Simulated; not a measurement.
# Si(111) ending in Li: the two faces of one slab

A Si(111) slab of 6 atomic planes whose upper face ends in Li on 25 % of the surface atoms and hydrogen on the rest, and whose lower face ends in hydrogen (a = 3.840 Å in the plane for the 1 × 1 cell; the run's own cell, to which the k-points belong, is 2 × 2). Each panel weighs the states by their share in the outer region on that side and the vacuum beyond, unfolded onto the zone of the 1 × 1 surface cell. Calculated with the PBE functional (a plane-wave cutoff of 420 eV and 3 × 3 × 1 k-points). Zero is the highest filled state on the path.

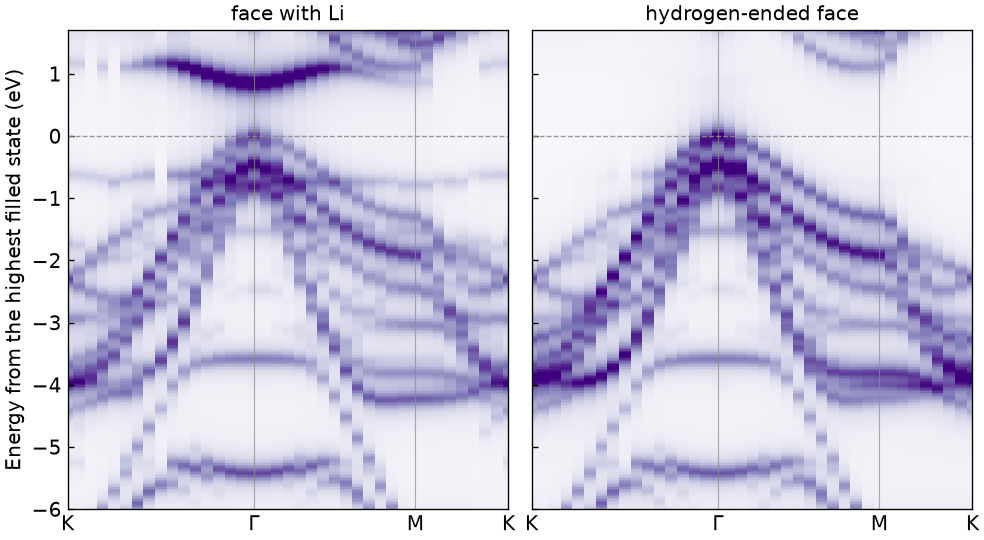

Some levels keep to one side. These, for example, have over 60 % of the weight in the outer layers of one face and under 10 % in those of the other:

| held by | point | energy (eV) | share there (%) | share at the other face (%) |
| --- | --- | --- | --- | --- |
| face with Li | Γ | 0.85 | 90 | 1 |
| hydrogen-ended face | K | −3.91 | 80 | 3 |
| hydrogen-ended face | M | −4.00 | 76 | 3 |

The region with Li holds one atomic plane of Si and that of the other face two, so Si's own bands carry less weight in the former. For comparison, half of the levels shown have more than 19 % of their weight in the outer layers with Li and more than 26 % in those of the other face. In so thin a slab bulk bands appear as separate lines too, which reach both faces. For this picture levels are drawn 200 meV wide (full width at half height); dark means much weight. Each panel has its own colour scale. Spin–orbit coupling is left out.

Measured cost: 3.4 min on 4 threads of Arm Neoverse V2, shared host (SCF, states at listed k-points and DOS, PBE, LiSi24H7, 32 atoms, k-mesh 3×3×1, cutoff 420 eV).
